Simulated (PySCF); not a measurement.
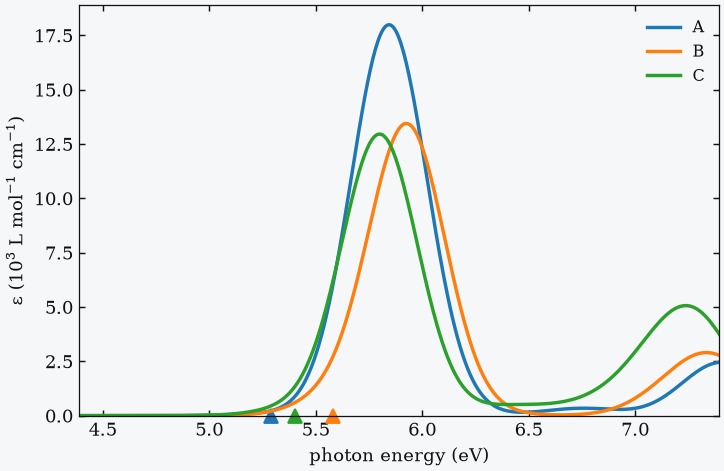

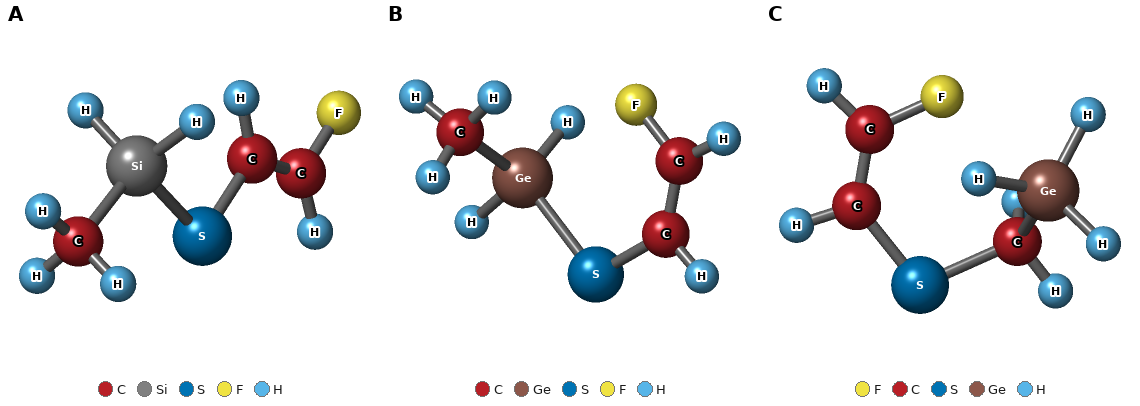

Related molecules: A is C₃H₇FSSi, SMILES C[SiH2]S/C=C/F; B is C₃H₇FGeS, SMILES [CH3][GeH2][S]/C=C\F, singlet; C is C₃H₇FGeS, SMILES F/C=C\S[CH2][GeH3], singlet. Vertical TDDFT absorption, ωB97X-D/def2-SVPD in PySCF, at a GFN2-xTB geometry (no frequency check); Gaussians of 1/e half-width 0.25 eV, triangles mark S1, and the range ends where the computed states of one molecule run out.

> How does the lowest singlet move?

A: 5.29 eV (f = 0.001, mainly HOMO → LUMO (78 %)); B: 5.58 eV (f = 0.011, mainly HOMO → LUMO (66 %)); C: 5.40 eV (f = 0.005, mainly HOMO → LUMO+1 (61 %)). From A to B it shifts 0.29 eV to the blue. From A to C it shifts 0.11 eV to the blue; the leading orbital pair differs.

> And the brightest state of each within the range drawn?

A: S2 at 5.84 eV, f = 0.27; B: S2 at 5.91 eV, f = 0.16; C: S2 at 5.79 eV, f = 0.17.

Limits of at least one run: core orbitals are frozen in the response; one conformer of a flexible molecule; the tight-binding geometry is rougher than a DFT one and adds to the error.

Cost: 3 timed runs behind this (TDDFT wB97X-D/def2-SVPD; inputs of 13 atoms) needed 21 to 31 s of wall time each, on one thread of Arm Neoverse V2. The hosts were shared with other jobs.
